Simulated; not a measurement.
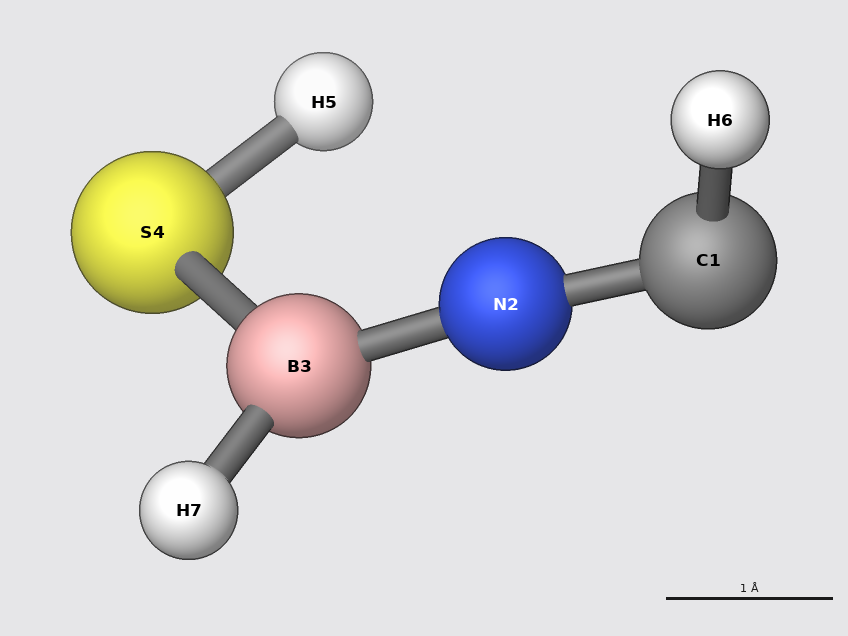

Orthographic view with a scale bar. Charge −1, singlet. The computed structure is the end point of a PBE-D4/def2-SVPD optimisation. No frequency run is at hand to confirm it as a minimum.

Reconstruct the coordinates (Å) as seen: x to the right, y up, z towards the viewer, origin at the mean of the atomic positions.

```xyz
7
CH3BNS
C    1.78   0.06   0.69
N    0.55  -0.20   0.45
B   -0.69  -0.57   0.06
S   -1.58   0.23  -1.42
H   -0.55   1.02  -1.83
H    1.85   0.91   1.45
H   -1.36  -1.45   0.60
```

Cost: a run of the calculation behind this (7 atoms in its input) took 34 s (wall time) on 2 threads of Arm Neoverse V2. The host was shared with other jobs. The program was a development build.
